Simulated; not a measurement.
**CH$_{4}$BClSi: nudged elastic band**

System: CH$_{4}$BClSi, SMILES CB=[SiH]Cl.
Method: RKS PBE/def2-mTZVP.

It belongs to a series of runs on one base structure; here: band between the two ends. Figures and captions count atoms from 1; the log counts them from 0 in places.

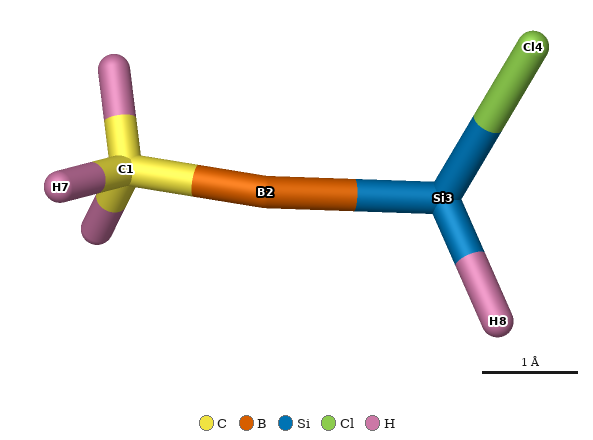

Fig. 1: The structure as given in the input (stick view, seen at a tilt; atoms are numbered from 1 in the order of the input). Bond lengths as drawn: B–C 1.52 Å, B–Si 1.91 Å, Cl–Si 2.12 Å, C–H 1.10 to 1.11 Å and H–Si 1.50 Å.

Summary:

- outcome: converged
- highest image above the start: 0.017 eV
- highest image above the end: 0.017 eV
- hardware: 2 threads of AMD EPYC (Zen 3), 24 GiB of memory available, shared host
- wall time: 71 s (CPU time 2.3 min)
- peak memory: 0.18 GiB

Notes:

Whether the highest image is a saddle point, and of what order, was not checked.

The input:
```yaml
crystal:
  periodic: [false, false, false]
  atoms:
    - { symbol: C, position_ang: [-0.011293, 1.4618, -0.310188] }
    - { symbol: B, position_ang: [0.226506, -0.006649, 0.011088] }
    - { symbol: Si, position_ang: [-0.204787, -1.706765, 0.759553] }
    - { symbol: Cl, position_ang: [-0.659749, -3.048308, -0.817017] }
    - { symbol: H, position_ang: [-0.953885, 1.561007, -0.882453] }
    - { symbol: H, position_ang: [-0.168139, 2.045744, 0.61572] }
    - { symbol: H, position_ang: [0.793279, 1.939114, -0.89031] }
    - { symbol: H, position_ang: [0.97808, -2.245944, 1.513617] }
basis:
  gaussian: { orbitals: def2-mTZVP }
hamiltonian:
  xc: pbe
neb:
  order_check: false
  images: 7
  f_tol: 0.03
  max_iterations: 60
  final_atoms:
    - { symbol: C, position_ang: [-0.05078807, 1.45336742, -0.34500209] }
    - { symbol: B, position_ang: [0.17558573, -0.03756499, -0.13811782] }
    - { symbol: Si, position_ang: [0.14456365, -1.67178446, 0.84404903] }
    - { symbol: Cl, position_ang: [-1.35200801, -2.93140917, 0.027531] }
    - { symbol: H, position_ang: [0.23184458, 1.82547326, -1.3416328] }
    - { symbol: H, position_ang: [-1.12001562, 1.68782437, -0.17897118] }
    - { symbol: H, position_ang: [0.49873499, 2.03943504, 0.41515626] }
    - { symbol: H, position_ang: [1.47209475, -2.36534247, 0.71699759] }
  initial_path:
    images:
      - { positions_ang: [[-0.011293, 1.4618, -0.310188], [0.226506, -0.006649, 0.011088], [-0.204787, -1.706765, 0.759553], [-0.659749, -3.048308, -0.817017], [-0.953885, 1.561007, -0.882453], [-0.168139, 2.045744, 0.61572], [0.793279, 1.939114, -0.89031], [0.97808, -2.245944, 1.513617]] }
      - { positions_ang: [[-0.02212947, 1.47071159, -0.30892082], [0.24165409, -0.0088658, -0.05281155], [-0.09272447, -1.69661292, 0.69998715], [-0.80782258, -3.02953559, -0.61693547], [-0.79603319, 1.59865403, -0.99750825], [-0.35534726, 1.98107006, 0.53600733], [0.78615696, 1.99772322, -0.68151905], [1.04625792, -2.31314558, 1.42171065]] }
      - { positions_ang: [[-0.03296593, 1.47962318, -0.30765363], [0.25680218, -0.01108259, -0.1167111], [0.01933805, -1.68646083, 0.64042131], [-0.95589616, -3.01076319, -0.41685393], [-0.63818138, 1.63630105, -1.1125635], [-0.54255553, 1.91639611, 0.45629466], [0.77903492, 2.05633243, -0.47272809], [1.11443585, -2.38034716, 1.32980429]] }
      - { positions_ang: [[-0.0438024, 1.48853477, -0.30638645], [0.27195027, -0.01329939, -0.18061065], [0.13140058, -1.67630875, 0.58085546], [-1.10396974, -2.99199078, -0.2167724], [-0.48032957, 1.67394808, -1.22761875], [-0.72976379, 1.85172217, 0.37658199], [0.77191288, 2.11494165, -0.26393714], [1.18261377, -2.44754874, 1.23789794]] }
      - { positions_ang: [[-0.05463887, 1.49744635, -0.30511927], [0.28709836, -0.01551619, -0.24451019], [0.24346311, -1.66615667, 0.52128961], [-1.25204332, -2.97321837, -0.01669087], [-0.32247775, 1.7115951, -1.342674], [-0.91697205, 1.78704822, 0.29686932], [0.76479084, 2.17355087, -0.05514618], [1.25079169, -2.51475032, 1.14599158]] }
      - { positions_ang: [[-0.05367617, 1.48642662, -0.31508997], [0.2592202, -0.02102839, -0.2179121], [0.21873824, -1.66756362, 0.60197947], [-1.27703449, -2.96276607, -0.0056354], [-0.18389717, 1.74006464, -1.3424137], [-0.96773294, 1.76224226, 0.1779092], [0.69827688, 2.14002191, 0.06242943], [1.30611746, -2.47739836, 1.03874308]] }
      - { positions_ang: [[-0.05271347, 1.47540689, -0.32506068], [0.23134205, -0.02654059, -0.19131401], [0.19401338, -1.66897056, 0.68266932], [-1.30202566, -2.95231377, 0.00542007], [-0.04531659, 1.76853418, -1.3421534], [-1.01849383, 1.7374363, 0.05894907], [0.63176292, 2.10649295, 0.18000504], [1.36144322, -2.4400464, 0.93149459]] }
      - { positions_ang: [[-0.05175077, 1.46438715, -0.33503138], [0.20346389, -0.03205279, -0.16471592], [0.16928851, -1.67037751, 0.76335917], [-1.32701683, -2.94186147, 0.01647554], [0.09326399, 1.79700372, -1.3418931], [-1.06925473, 1.71263033, -0.06001105], [0.56524895, 2.072964, 0.29758065], [1.41676898, -2.40269443, 0.82424609]] }
      - { positions_ang: [[-0.05078807, 1.45336742, -0.34500209], [0.17558573, -0.03756499, -0.13811782], [0.14456365, -1.67178446, 0.84404903], [-1.35200801, -2.93140917, 0.027531], [0.23184458, 1.82547326, -1.3416328], [-1.12001562, 1.68782437, -0.17897118], [0.49873499, 2.03943504, 0.41515626], [1.47209475, -2.36534247, 0.71699759]] }
```

Launched with:
```bash
dft run input.yaml --threads 2 --pin off --max-ram 3072MiB --backend cpu --events-out ev --progress --plain --runs-dir out
```

The program's output:
```
Engine: dft, x86_64-unknown-linux-gnu
Functional definition: PBE
  parameter kappa = 0.804
  parameter beta = 0.06672455060314922
  exchange = pbe_x(kappa = kappa, mu = beta*pi^2/3)
  correlation = pbe_c(beta = beta)
977 factors; their error is unknown
mean field evaluation 1: about -22156.5632 eV, gradient 6.2e1 eV
mean field evaluation 2: about -22135.1887 eV, gradient 9.4e1 eV
mean field evaluation 4: about -22164.6889 eV, gradient 1.9e1 eV
mean field evaluation 8: about -22166.3754 eV, gradient 1.1e-1 eV
mean field evaluation 16: about -22166.3379 eV, gradient 3.5e-3 eV
mean field -22166.33789048 eV, -814.5978925918 hartree, gradient 4.0e-5 eV, S^2 0.000000; 1 other end points of the search recorded, 0 dependent functions left out
the calculation of the forces begins
reference -22166.33793370 eV, -814.5978941799 hartree; 23, 23 occupied and 71, 71 virtual orbitals, 977 factors
977 factors; their error is unknown
mean field evaluation 32: about -22166.3756 eV, gradient 1.1e-1 eV
mean field -22166.33788308 eV, -814.5978923196 hartree, gradient 3.7e-5 eV, S^2 0.000000; 1 other end points of the search recorded, 0 dependent functions left out
[... from here on the field's lines of each further geometry are left out, up to the last ...]
NEB iter   1: max|band force component| = 3.353e0 eV/Å  barrier→ = 0.7533 eV  barrier← = 0.7533 eV  Δτ_max = 0.1947 Å  (379 SCF iters)
NEB iter   2: max|band force component| = 8.298e-1 eV/Å  barrier→ = 0.1640 eV  barrier← = 0.1640 eV  Δτ_max = 0.1566 Å  (216 SCF iters)
NEB iter   3: max|band force component| = 3.620e-1 eV/Å  barrier→ = 0.0760 eV  barrier← = 0.0760 eV  CI = image 4  Δτ_max = 0.1525 Å  (217 SCF iters)
NEB iter   4: max|band force component| = 2.295e-1 eV/Å  barrier→ = 0.0331 eV  barrier← = 0.0331 eV  CI = image 4  Δτ_max = 0.0898 Å  (214 SCF iters)
NEB iter   5: max|band force component| = 1.778e-1 eV/Å  barrier→ = 0.0235 eV  barrier← = 0.0235 eV  CI = image 4  Δτ_max = 0.0535 Å  (217 SCF iters)
NEB iter   6: max|band force component| = 8.588e-2 eV/Å  barrier→ = 0.0187 eV  barrier← = 0.0187 eV  CI = image 4  Δτ_max = 0.0316 Å  (224 SCF iters)
NEB iter   7: max|band force component| = 3.757e-2 eV/Å  barrier→ = 0.0167 eV  barrier← = 0.0167 eV  CI = image 4  Δτ_max = 0.0135 Å  (227 SCF iters)
the calculation of the forces begins
reference -22166.33707862 eV, -814.5978627564 hartree; 23, 23 occupied and 71, 71 virtual orbitals, 977 factors
977 factors; their error is unknown
mean field evaluation 768: about -22166.3214 eV, gradient 3.8e-3 eV
mean field -22166.32137379 eV, -814.5972856144 hartree, gradient 9.9e-6 eV, S^2 0.000000; 2 other end points of the search recorded, 0 dependent functions left out
the calculation of the forces begins
reference -22166.32141688 eV, -814.5972871979 hartree; 23, 23 occupied and 71, 71 virtual orbitals, 977 factors
NEB iter   8: max|band force component| = 2.360e-2 eV/Å  barrier→ = 0.0165 eV  barrier← = 0.0165 eV  CI = image 4  Δτ_max = 0.0000 Å  (691 SCF iters)
```

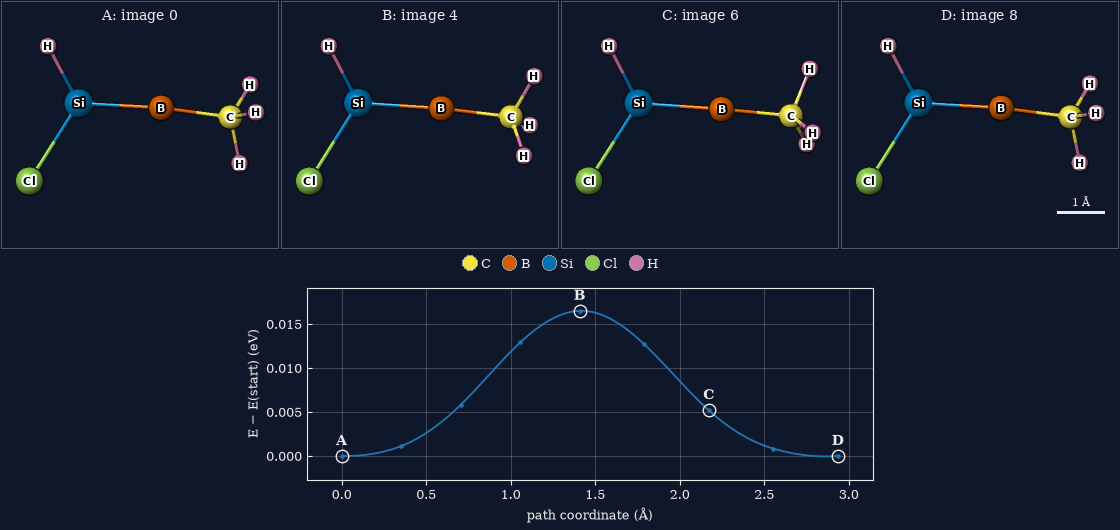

Fig. 2: Images of the last band (counted from 0; ball-and-stick, seen at a tilt) above the energy along the path; the line is a cubic interpolation that uses the forces. The highest image is number 4, 0.017 eV above the start and 0.017 eV above the end (the climbing image); start and end have the same energy. The path is 2.93 Å long. The band converged in 8 iterations.

```
Total energy: -22166.32141688 eV, -814.5972871979 hartree
Atom 0 at    -0.068222     1.464748    -0.289978 Å, force    -0.009677    -0.023584    -0.010112 eV/Å
Atom 1 at     0.152974    -0.016006    -0.010390 Å, force     0.004342     0.000845     0.004436 eV/Å
Atom 2 at    -0.020324    -1.706812     0.853425 Å, force    -0.002366    -0.001180    -0.000281 eV/Å
Atom 3 at    -1.098417    -3.013740    -0.421953 Å, force     0.002393     0.006130     0.000402 eV/Å
Atom 4 at    -0.469467     1.577931    -1.315046 Å, force     0.001645     0.008172     0.003957 eV/Å
Atom 5 at    -0.743510     1.988282     0.404118 Å, force    -0.003643     0.004049     0.004251 eV/Å
Atom 6 at     0.900962     1.995731    -0.302813 Å, force     0.007688     0.003420    -0.002273 eV/Å
Atom 7 at     1.346015    -2.290135     1.082647 Å, force    -0.000382     0.002147    -0.000381 eV/Å
Dipole moment:     0.170239     0.790754    -0.010672 e Å
this run last wrote the band of iteration 8 to [file]
```

The last band as extended XYZ (Å, eV, eV/Å):
```
8
Properties=species:S:1:pos:R:3:forces:R:3 image=0 energy=-22166.33789
C    -0.0113    1.4618   -0.3102   -0.0030   0.0040   0.0009
B     0.2265   -0.0066    0.0111   -0.0010  -0.0026  -0.0004
Si   -0.2048   -1.7068    0.7596   -0.0025   0.0038  -0.0013
Cl   -0.6597   -3.0483   -0.8170    0.0006  -0.0005   0.0001
H    -0.9539    1.5610   -0.8825    0.0043  -0.0005   0.0026
H    -0.1681    2.0457    0.6157    0.0008  -0.0030  -0.0038
H     0.7933    1.9391   -0.8903   -0.0014  -0.0004   0.0010
H     0.9781   -2.2459    1.5136    0.0023  -0.0009   0.0009
8
Properties=species:S:1:pos:R:3:forces:R:3 image=1 energy=-22166.33676
C    -0.0095    1.4663   -0.2911    0.0001  -0.0021  -0.0016
B     0.2320   -0.0027    0.0225   -0.0013  -0.0051   0.0038
Si   -0.1609   -1.7040    0.7895    0.0061   0.0010  -0.0044
Cl   -0.7959   -3.0196   -0.7466    0.0036   0.0044   0.0011
H    -0.8561    1.5054   -1.0068   -0.0059   0.0001  -0.0003
H    -0.3339    2.0516    0.5860    0.0011   0.0021   0.0051
H     0.8420    1.9750   -0.7687    0.0031   0.0013  -0.0058
H     1.0824   -2.2721    1.4152   -0.0068  -0.0016   0.0021
8
Properties=species:S:1:pos:R:3:forces:R:3 image=2 energy=-22166.33206
C    -0.0228    1.4688   -0.2773    0.0038  -0.0038  -0.0057
B     0.2142   -0.0022    0.0293    0.0014  -0.0068   0.0062
Si   -0.1151   -1.7075    0.8163    0.0028   0.0018  -0.0056
Cl   -0.9112   -3.0045   -0.6598    0.0065   0.0049  -0.0028
H    -0.7380    1.4910   -1.1257   -0.0123  -0.0017  -0.0008
H    -0.4895    2.0448    0.5376    0.0010   0.0033   0.0132
H     0.8793    1.9960   -0.6258    0.0053   0.0051  -0.0116
H     1.1830   -2.2866    1.3055   -0.0086  -0.0028   0.0071
8
Properties=species:S:1:pos:R:3:forces:R:3 image=3 energy=-22166.32497
C    -0.0460    1.4673   -0.2774    0.0091  -0.0131  -0.0001
B     0.1828   -0.0077    0.0202    0.0012  -0.0046   0.0054
Si   -0.0694   -1.7103    0.8411   -0.0006  -0.0023  -0.0078
Cl   -1.0083   -3.0043   -0.5528    0.0061   0.0065  -0.0015
H    -0.6068    1.5206   -1.2318   -0.0151  -0.0010  -0.0100
H    -0.6262    2.0228    0.4752   -0.0060   0.0060   0.0182
H     0.9008    2.0001   -0.4672    0.0113   0.0099  -0.0124
H     1.2731   -2.2885    1.1927   -0.0059  -0.0014   0.0082
8
Properties=species:S:1:pos:R:3:forces:R:3 image=4 energy=-22166.32137
C    -0.0682    1.4647   -0.2900   -0.0097  -0.0236  -0.0101
B     0.1530   -0.0160   -0.0104    0.0043   0.0008   0.0044
Si   -0.0203   -1.7068    0.8534   -0.0024  -0.0012  -0.0003
Cl   -1.0984   -3.0137   -0.4220    0.0024   0.0061   0.0004
H    -0.4695    1.5779   -1.3150    0.0016   0.0082   0.0040
H    -0.7435    1.9883    0.4041   -0.0036   0.0040   0.0043
H     0.9010    1.9957   -0.3028    0.0077   0.0034  -0.0023
H     1.3460   -2.2901    1.0826   -0.0004   0.0021  -0.0004
8
Properties=species:S:1:pos:R:3:forces:R:3 image=5 energy=-22166.32517
C    -0.0871    1.4590   -0.3123    0.0021  -0.0144   0.0028
B     0.1248   -0.0260   -0.0532   -0.0101  -0.0070  -0.0054
Si    0.0187   -1.6979    0.8559   -0.0103  -0.0001  -0.0026
Cl   -1.1617   -3.0268   -0.3007    0.0036   0.0107   0.0117
H    -0.2912    1.6568   -1.3786    0.0084   0.0071  -0.0105
H    -0.8683    1.9401    0.2965   -0.0117   0.0007   0.0017
H     0.8684    1.9769   -0.0973    0.0058   0.0084   0.0075
H     1.3964   -2.2821    0.9897    0.0121  -0.0054  -0.0052
8
Properties=species:S:1:pos:R:3:forces:R:3 image=6 energy=-22166.33268
C    -0.0888    1.4543   -0.3357    0.0040  -0.0118  -0.0002
B     0.1224   -0.0338   -0.0987   -0.0124  -0.0062  -0.0060
Si    0.0576   -1.6842    0.8523   -0.0118  -0.0013  -0.0027
Cl   -1.2243   -3.0194   -0.1813    0.0054   0.0100   0.0118
H    -0.1050    1.7265   -1.4031    0.0092   0.0064  -0.0100
H    -0.9799    1.8732    0.1590   -0.0111  -0.0003   0.0014
H     0.7875    1.9749    0.1016    0.0049   0.0079   0.0114
H     1.4306   -2.2915    0.9059    0.0119  -0.0046  -0.0055
8
Properties=species:S:1:pos:R:3:forces:R:3 image=7 energy=-22166.33704
C    -0.0734    1.4519   -0.3489    0.0038  -0.0085  -0.0013
B     0.1440   -0.0381   -0.1293   -0.0108  -0.0034  -0.0041
Si    0.0986   -1.6740    0.8489   -0.0074  -0.0009  -0.0003
Cl   -1.2894   -2.9853   -0.0711    0.0064   0.0069   0.0049
H     0.0724    1.7810   -1.3892    0.0043   0.0033  -0.0053
H    -1.0672    1.7861   -0.0031   -0.0054  -0.0001   0.0012
H     0.6604    1.9994    0.2754    0.0034   0.0059   0.0072
H     1.4546   -2.3209    0.8172    0.0057  -0.0033  -0.0022
8
Properties=species:S:1:pos:R:3:forces:R:3 image=8 energy=-22166.33788
C    -0.0508    1.4534   -0.3450   -0.0048  -0.0027   0.0057
B     0.1756   -0.0376   -0.1381   -0.0033   0.0050   0.0008
Si    0.1446   -1.6718    0.8440   -0.0016   0.0014  -0.0004
Cl   -1.3520   -2.9314    0.0275    0.0074   0.0022   0.0014
H     0.2318    1.8255   -1.3416   -0.0001  -0.0001   0.0018
H    -1.1200    1.6878   -0.1790    0.0088  -0.0008  -0.0022
H     0.4987    2.0394    0.4152   -0.0024  -0.0020  -0.0051
H     1.4721   -2.3653    0.7170   -0.0041  -0.0031  -0.0019
```
